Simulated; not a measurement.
## MoS2 (2H monolayer): G0W0 under other settings

A base run on MoS2 (2H monolayer), then changed inputs.

Main program and level: unnamed code; G0W0 on PBEsol, plane waves, PAW.

### Step 1. The starting structure

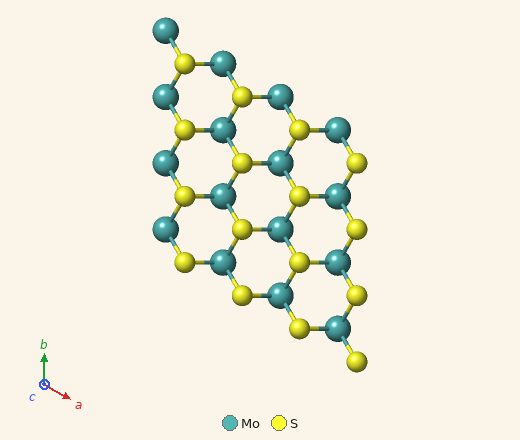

The cell as given, from above (molybdenum teal, sulfur yellow). 4×4×1 cells are drawn.

The cell holds 3 atoms: 1 Mo and 2 S. Cell: a = 3.117 Å, b = 3.117 Å, c = 29.500 Å, α = 90.0°, β = 90.0°, γ = 120.0°. Vacuum lies along c.

The structure was relaxed with PBEsol-D3(BJ). The runs that relaxed it are not among those shown. The default PAW set here is soft_2. Its files were made with PBE. The Coulomb interaction is cut off across the vacuum.

### Step 2. The base run: 6×6×1 mesh, 229 empty bands, screening to 55 eV

G0W0 replaces the xc potential by the self-energy, built once from these orbitals. Only a window of levels is corrected, while the sums run over the empty bands that the input names.

input.yaml reads:

```yaml
crystal:
  lattice:
    - [3.1166866135, 0.0, 0.0]
    - [-1.5583433068, 2.699129783, 0.0]
    - [0.0, 0.0, 29.5]
  atoms:
    - { symbol: Mo, position: [0.3333333333, 0.6666666667, 0.5] }
    - { symbol: S, position: [0.6666666667, 0.3333333333, 0.553028552] }
    - { symbol: S, position: [0.6666666667, 0.3333333333, 0.446971448] }
  periodic: [true, true, false]
kpoints:
  mp_grid: { grid: [6, 6, 1] }
hamiltonian:
  xc: pbesol
scf:
  occupations: { method: fixed }
  convergence: { dr2_threshold: 1.0e-10 }
gw:
  n_empty_bands: 229
  ecut_chi: 55.0
  qp_bands: [v2, c2]
  qp_kpoints: band_edges
  screening: { model: contour_deformation }
```

The run is started by

```bash
$ dft run input.yaml --threads 4 --pin off --max-ram 17510MiB --backend cpu --events-out ev --progress --plain --runs-dir out
```

Numbers of over 12 decimals in the logs are rounded to 6 here.

Log:

```text
Engine: dft, aarch64-unknown-linux-gnu
Pseudopotentials: kind: paw
Pseudopotential: Mo, paw, valence charge 14, recommended cutoff 420 eV (normal), Mo.paw
Pseudopotential: S, paw, valence charge 6, recommended cutoff 420 eV (normal), S.paw
Functional definition: PBEsol
  exchange = pbesol_x
  correlation = pbesol_c
Crystal: 3 atoms, lattice volume = 248.164 Å³
Basis set: ecut = 420 eV, 4803 PW (Γ)
Bands: 17, of which v1, the nominal top of the filled ones, is band 13 counted from 1 (12 counted from 0)
Symmetry: 12 space group operations
Space group: P-6m2 (ITA 187), of the structure as read, at distance tolerance 6.3e-5 Å
k-points: 7 of 36 (time reversal used)
Non-local potential: Mo, projectors of the file, l = 0: 3, l = 1: 2, l = 2: 2, l = 3: 1
Non-local potential: S, projectors of the file, l = 0: 2, l = 1: 2, l = 2: 2
PAW form: soft (Blöchl's): semilocal exchange-correlation on the pseudo side does not see the compensation charge
PAW frozen core: Mo, regenerated for the run's functional, and the local potential with it (the file was generated under x = pbe(κ = 0.804, μ = 0.219515), c = pbe(β = 0.066725))
PAW frozen core: S, regenerated for the run's functional, and the local potential with it (the file was generated under x = pbe(κ = 0.804, μ = 0.219515), c = pbe(β = 0.066725))
PAW one-centre angular grid: Mo, 590 points (default); XC on 64 Gauss nodes
PAW one-centre angular grid: S, 110 points (default); XC on 64 Gauss nodes
Initial density: superposition of atomic densities (neutral atoms: chi_scale 0, normalization atom), corrected by the library's trained network
Initial wavefunctions: pseudopotential atomic-orbital guess
Functional: x = pbesol(κ = 0.804, μ = 0.123457), c = pbesol(β = 0.046)
SCF iter   1: F=—  HF=-6670.132213 eV  |F-HF|=—  |Δ(HF+E_count)|=         —  Δρ=3.44e-3  dr2=3.97e-2  ethr=1.77e-3  ⟨swp⟩=8.0  Hψ=844  notcnv=0  defer=13
preconditioner: auto → none  [insulator: Δε(μ)=1.896 eV  Ē_g=8.259 eV  n_scr=16 (ndim 8)  ℏωp=10.0 eV  f_vac=0.761  ε∞_Penn≈2.5]
SCF iter   2: F=—  HF=-6670.155374 eV  |F-HF|=—  |Δ(HF+E_count)|=   2.32e-2  Δρ=4.59e-3  dr2=1.62e-1  ethr=1.53e-4  ⟨swp⟩=4.6  Hψ=340  notcnv=0  defer=14
SCF iter   3: F=—  HF=-6670.134073 eV  |F-HF|=—  |Δ(HF+E_count)|=   2.13e-2  Δρ=1.36e-3  dr2=5.46e-3  ethr=1.53e-4  ⟨swp⟩=3.9  Hψ=232  notcnv=0  defer=14
SCF iter   4: F=—  HF=-6670.135198 eV  |F-HF|=—  |Δ(HF+E_count)|=   1.12e-3  Δρ=3.39e-4  dr2=8.92e-5  ethr=2.10e-5  ⟨swp⟩=3.3  Hψ=263  notcnv=0  defer=14
SCF iter   5: F=—  HF=-6670.135348 eV  |F-HF|=—  |Δ(HF+E_count)|=   1.51e-4  Δρ=7.02e-5  dr2=1.90e-5  ethr=3.43e-7  ⟨swp⟩=3.4  Hψ=281  notcnv=0  defer=14
SCF iter   6: F=—  HF=-6670.135347 eV  |F-HF|=—  |Δ(HF+E_count)|=   1.06e-6  Δρ=1.31e-5  dr2=5.24e-7  ethr=7.30e-8  ⟨swp⟩=3.0  Hψ=239  notcnv=0  defer=14
[...]
SCF iter  10: F=-6670.135347 eV  HF=-6670.135347 eV  |F-HF|=4.91e-11  |Δ(HF+E_count)|=  6.64e-11  Δρ=3.29e-8  dr2=2.40e-12  ethr=1.00e-12  ⟨swp⟩=9.1  Hψ=673  notcnv=0
SCF 1 converged in 10 iterations: F = -6670.135347 eV  dr2 = 2.40e-12
[...]
NSCF: frozen V_eff on 7 k-points
G₀W₀ screening: q 1/7
[... further progress lines ...]
SCF converged after 10 iterations
Free energy (F): -6670.135347 eV
Harris-Foulkes:  -6670.135347 eV  (|F-HF|=4.91e-11)
Internal energy: -6670.135347 eV  (E = F + TS)
E sigma→0 (E₀):  -6670.135347 eV
Fermi energy:    -5.933591 eV
--- Per-component energies (eV) ---
  E_band       = -576.420754
  E_kinetic    = 657.643056
  E_local      = -45021.386695  (includes V_loc(G=0)·N_el)
  E_nonlocal   = 201.466327
  E_hartree    = 22072.859753
  E_xc         = -376.065690
  E_vxc        = -405.046488  (∫ρ·V_xc dr)
  E_paw        = -4311.982031  (= ΣΔE_a)
  E_vpaw       = -154.816629  (= ΣTr[D̂ρ^β])
  E_aug_tail   = 0.000033  (compensation charges beyond the density's cutoff)
  E_ewald      = 20106.996700
  E_core_change = 0.333198  (= ΣΔE_core)
  E_smearing   = -0.000000  (= −TS)
  E_closure    = 0.000000  (closes the sum)
  Σ components = -6670.135347   (vs F -6670.135347, Δ=0.00e0)
--- Band table (eV; the first three rows and the last of 7) ---
  k-point 0: bands = [... 9 lower, -7.8748, -7.3515, -7.3515, -6.1013, -2.9834, -2.9834, -2.7209, -2.7209]
  k-point 1: bands = [... 9 lower, -8.0774, -7.9463, -7.0229, -6.3335, -3.5846, -3.2086, -3.1440, -2.3572]
  k-point 2: bands = [... 9 lower, -8.7985, -7.6446, -7.1637, -7.0057, -3.5470, -3.5468, -2.3975, -1.6188]
  k-point 6: bands = [... 9 lower, -9.5125, -8.9429, -8.1753, -5.9336, -4.0386, -2.9294, -2.1743, -0.6993]
--- G₀W₀: contour deformation, 6 samples at zero and on the imaginary axis and 2 off it, 36 q-points, 229 empty bands' worth ---
  eigenvalues of the whole cell's RPA ε∞ on this k-mesh (on a slab, of 1 + 4πα/V) = 1.1677, 3.9604, 3.9604; static W/v taken at q = 0 is 0.464360
  gw.qp_kpoints: band_edges: 7 of 7 stored k-points solved, in 1 pass; an edge of the gap read off the rows below is read off those points alone
    ik  band        ε_KS         Σx   Σc(E_QP)       V_xc       Z   E_QP_lin       E_QP  E_QP is
     0    12     -7.3515   -20.3580     1.6781   -18.8489  0.7261    -7.1831    -7.1825  root
     0    13     -6.1013   -18.5107     1.0901   -17.5138  0.7272    -6.0082    -6.0080  root
     0    14     -2.9834   -13.6758    -3.8460   -18.4668  0.7277    -2.0084    -2.0383  root
     0    15     -2.9834   -13.6758    -3.8460   -18.4668  0.7277    -2.0084    -2.0383  root
     1    12     -7.0229   -18.1729     2.2939   -15.6723  0.7289    -7.2307    -7.2296  root
     1    13     -6.3335   -19.1616     1.2562   -18.0301  0.7238    -6.2091    -6.2087  root
     1    14     -3.5846   -13.0937    -3.6274   -17.5544  0.7289    -2.7292    -2.7513  root
     1    15     -3.2086   -13.7675    -4.0165   -18.7708  0.7349    -2.1902    -2.2218  root
[...]
6    12     -8.1753   -19.9670     2.9311   -16.9114  0.6935    -8.3005    -8.2998  root
     6    13     -5.9336   -19.3150     0.6924   -18.8714  0.7284    -5.6859    -5.6848  root
     6    14     -4.0386   -16.0709    -3.5855   -20.6787  0.7262    -2.9849    -3.0163  root
     6    15     -2.9294   -12.5293    -4.1983   -17.6778  0.7309    -1.9478    -1.9791  root
```

It took 52 s on 4 threads of Arm Neoverse V1, shared host; peak memory 1.7 GiB; 3.3 min of CPU time.

Numbers from this step:

```
bands summed                                 : 242
plane waves in the screening matrix          : 209
q-points in the mesh                         : 36
G0W0 gap on the mesh                         : 2.527 eV
k of the valence top                         : 0.3333, 0.3333, 0
k of the conduction bottom                   : 0.1667, 0.1667, 0
starting gap on the mesh                     : 1.895 eV
Z at the valence top                         : 0.7284
Z at the conduction bottom                   : 0.7336
least direct G0W0 gap on the computed points : 2.668 eV
```

The gap on the mesh goes from 1.89 eV to 2.53 eV, a correction of +0.63 eV, though a band edge has moved to another state.

### Step 3. Variant: accuracy level

input.yaml, the sections that differ from step 2:

```yaml
kpoints:
  mp_grid: { grid: [3, 3, 1] }
scf:
  occupations: { method: fixed }
gw:
  n_empty_bands: 563
  ecut_chi: 100
  qp_bands: [v2, c2]
  qp_kpoints: band_edges
  screening: { model: contour_deformation }
accuracy: low
# crystal, hamiltonian: as in step 2
```

Log:

```text
settings of this run that can trade accuracy for cost: accuracy: low. Do not mix this run's numbers with those of runs without the same settings; the input reference describes each key
[...]
Crystal: 3 atoms, lattice volume = 248.164 Å³
Basis set: ecut = 420 eV, 4803 PW (Γ)
Bands: 17, of which v1, the nominal top of the filled ones, is band 13 counted from 1 (12 counted from 0)
Symmetry: 12 space group operations
[...]
k-points: 3 of 9 (time reversal used)
[...]
SCF iter   1: F=—  HF=-6670.182003 eV  |F-HF|=—  |Δ(HF+E_count)|=         —  Δρ=5.73e-3  dr2=1.66e-1  ethr=1.77e-3  ⟨swp⟩=8.0  Hψ=357  notcnv=0  defer=6
[...]
SCF iter   8: F=-6670.166897 eV  HF=-6670.166897 eV  |F-HF|=2.09e-9  |Δ(HF+E_count)|=   1.23e-7  Δρ=1.48e-6  dr2=3.14e-9  ethr=3.85e-10  ⟨swp⟩=11.7  Hψ=345  notcnv=0
SCF 1 converged in 8 iterations: F = -6670.166897 eV  dr2 = 3.14e-9
[...]
NSCF: frozen V_eff on 3 k-points
G₀W₀ screening: q 1/3
[... further progress lines ...]
[...]
SCF converged after 8 iterations
Free energy (F): -6670.166897 eV
[...]
Internal energy: -6670.166897 eV  (E = F + TS)
E sigma→0 (E₀):  -6670.166897 eV
Fermi energy:    -5.858676 eV
[...]
--- Band table (eV) ---
  k-point 0: bands = [... 9 lower, -7.9028, -7.3391, -7.3391, -6.1040, -2.9842, -2.9842, -2.7186, -2.7186]
  k-point 1: bands = [... 9 lower, -8.7921, -7.6754, -7.1539, -6.9743, -3.5208, -3.4809, -2.3815, -1.6140]
  k-point 2: bands = [... 9 lower, -9.5104, -8.9847, -8.1935, -5.8587, -3.9992, -2.9229, -2.1044, -0.6623]
[...]
bands read: the sum over 576 bands ends inside a degenerate multiplet in 1 slot, whose members it reads at an even weight; the widest, k=0: bands 576 to 577 (counted from 1) at 1/2 each
[...]
0    12     -7.3391   -20.5483     1.7126   -18.8012  0.7008    -7.3736    -7.3735  root
     0    13     -6.1040   -18.3826     0.8657   -17.4872  0.7055    -6.1336    -6.1336  root
     0    14     -2.9842   -13.5641    -4.3672   -18.4934  0.7040    -2.4084    -2.4221  root
     0    15     -2.9842   -13.5641    -4.3672   -18.4934  0.7040    -2.4084    -2.4221  root
     1    12     -7.1539   -19.6501     2.0634   -17.4116  0.6973    -7.3303    -7.3291  root
     1    13     -6.9743   -18.8465     1.3894   -17.3838  0.6980    -7.0479    -7.0477  root
     1    14     -3.5208   -13.8734    -4.3560   -18.7602  0.6997    -2.9773    -2.9900  root
     1    15     -3.4809   -15.2942    -4.4267   -20.3593  0.6950    -2.8238    -2.8425  root
     2    12     -8.1935   -19.8427     2.6917   -16.8865  0.6799    -8.4613    -8.4580  root
     2    13     -5.8587   -19.7336     0.9318   -18.8414  0.7018    -5.8191    -5.8190  root
     2    14     -3.9992   -15.4132    -4.5725   -20.6561  0.6956    -3.3085    -3.3288  root
     2    15     -2.9229   -12.5943    -4.5221   -17.6678  0.7091    -2.3579    -2.3714  root
[...]
```

The job ended after 80 s (4 threads; peak memory 3.6 GiB).

The G0W0 gap on the mesh is 2.490 eV.

Against the base:

```csv
setting,base,variant
mesh,6×6×1,3×3×1
empty bands,229,563
screening cutoff (eV),55.0,100
accuracy,-,low
```

```csv
quantity,variant,base
starting gap on the mesh,1.859,1.895
G0W0 gap on the mesh,2.490,2.527
least direct G0W0 gap on the computed points,2.490,2.668
Z at the valence top,0.702,0.728
Z at the conduction bottom,0.696,0.734
```

### Step 4. Outcome

| Item | Value |
| --- | --- |
| base | 2.53 eV, 52 s |
| accuracy level | 2.49 eV, 80 s |

What this shows: Accuracy level: the gap moves by −0.04 eV. The variant differs from the base in mesh, empty bands, screening cutoff and accuracy together, so the change can't be laid to one of them. All runs here use a coarse mesh and modest cutoffs; they test settings and are not final values. The mesh in the plane is coarse for a sheet; gap and any exciton binding can still move on denser ones. The many-body steps are scalar-relativistic: spin-orbit coupling is not in them.

[Paths, hosts, dates, memory and timing lines, banners, echoed tables and standing remarks are left out of the program output.]

[Logs are printed without paths, hosts, clocks, repeated set-up lines and the standing remarks that a program may print on its own settings, such as how far it seeks lower states.]

[Runs of the session that timed out or met a known fault of the program may be left out.]

[Cells called generated may have been cut or substituted from an entry of the Crystallography Open Database or the Materials Project.]

[Hosts, paths, dates, database ids (printed as entryN), source tags and the programs' standing remarks are cut or masked in the printed files.]
